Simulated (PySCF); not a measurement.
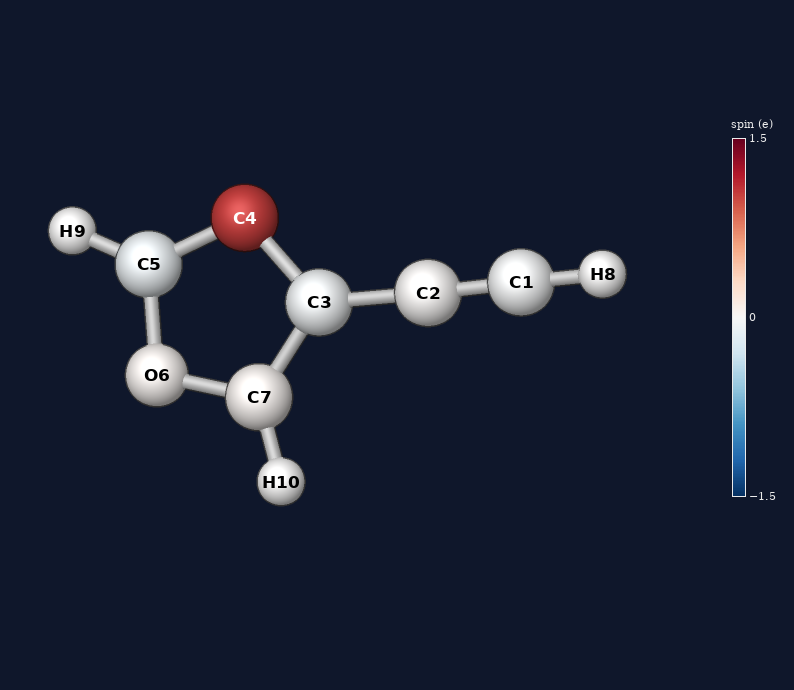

Atoms are coloured by their Mulliken spin populations. The species is neutral and a spin doublet. Computed geometry: GFN2-xTB optimisation. No frequency run is at hand to confirm it as a minimum. Properties computed with UKS B3LYP, pcH-1 on C H O, non-relativistic (PySCF 2.14.0).

Q: Which atom carries the largest spin population?

A: C4 (1.03 e).

Q: Which atom has the lowest spin population?

A: C5 (−0.08 e); a negative value comes from spin polarisation.

Give the Mulliken spin populations atom by atom.

| atom | value (e) |
| --- | --- |
| C1 | −0.01 |
| C2 | 0.02 |
| C3 | −0.04 |
| C4 | 1.03 |
| C5 | −0.08 |
| O6 | 0.04 |
| C7 | 0.04 |
| H8 | 0.00 |
| H9 | 0.00 |
| H10 | 0.00 |

Mulliken values depend strongly on the basis set.

Time and hardware: the PySCF run behind this (10 atoms in its input) took 28 s on one thread of Arm Neoverse V2, with a peak memory of 0.8 GiB. The host was shared with other jobs.
